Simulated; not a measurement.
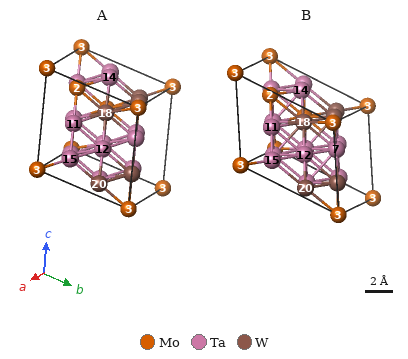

Two geometries of crystalline Ta$_{12}$Mo$_{3}$W$_{5}$ (a generated structure, set up in P1) (coarse preliminary run), drawn at one scale. One is the start of a relaxation, the other its converged end. A ball-and-stick model of the cell of the calculation, seen slightly off an axis.

All numbers below come from DFT PBE, scalar-relativistic, plane waves, PAW. Set-up: plane-wave cutoff 420 eV; k-point mesh 2 × 2 × 2; occupations gaussian; smearing width 0.1 eV; mesh shifted by (0.5, 0.5, 0.5); no spin polarisation; cell and atoms relaxed; force threshold 0.04 eV/Å; at most 50 steps.

### Which geometry has the lower energy?

Structure B is the relaxed one. Case: elements placed on the fcc lattice with unlike neighbours. Over 13 accepted moves (15 points after the start) the energy falls by 434 meV per atom. Largest force component: 0.86 eV/Å at the start, 0.031 eV/Å at the end. Pressure: 6.07 GPa at the start and −0.01 GPa at the end. The line search rejected the trial step at point 10 of the run. The SCF was repeated once at an unchanged geometry on a basis and grid sized afresh for the cell, which shifted the energy by 1.7 meV per atom at most. The largest moves relative to the cell, 0.080 Å, are those of Ta atoms. Largest moves by element: Ta 0.080 Å, W 0.074 Å, Mo 0.044 Å. The volume changes by −1.1 %, with a 7.692 → 8.460 Å (+10.0 %), b 7.692 → 8.523 Å (+10.8 %), c 7.692 → 7.003 Å (−9.0 %), α 106.6° → 117.5°, β 106.6° → 103.0°. Among the contacts that change: Ta–Ta 4.149 → 3.212 Å, Ta–Ta 4.132 → 3.225 Å, Ta–W 4.126 → 3.230 Å, W–W 4.098 → 3.209 Å. New bonds form, among them: Ta–Ta (4.10 → 3.30 Å), Ta–Ta (4.12 → 3.30 Å), Ta–Ta (4.12 → 3.37 Å), Ta–Ta (4.13 → 3.22 Å). The space group stays P1 (No. 1).

Limits of the set-up: the k-point mesh is coarse for a cell with partly filled bands.

The PBE cell relaxation behind this (20 atoms in its input) took 3 min of wall time on 4 threads of Arm Neoverse V1, with a peak memory of 1.3 GiB. The command was `dft run input.yaml --threads 4 --pin off --max-ram 9216MiB --backend cpu --events-out ev --progress --plain --runs-dir out`. The host was shared with other jobs. The program was a development build.
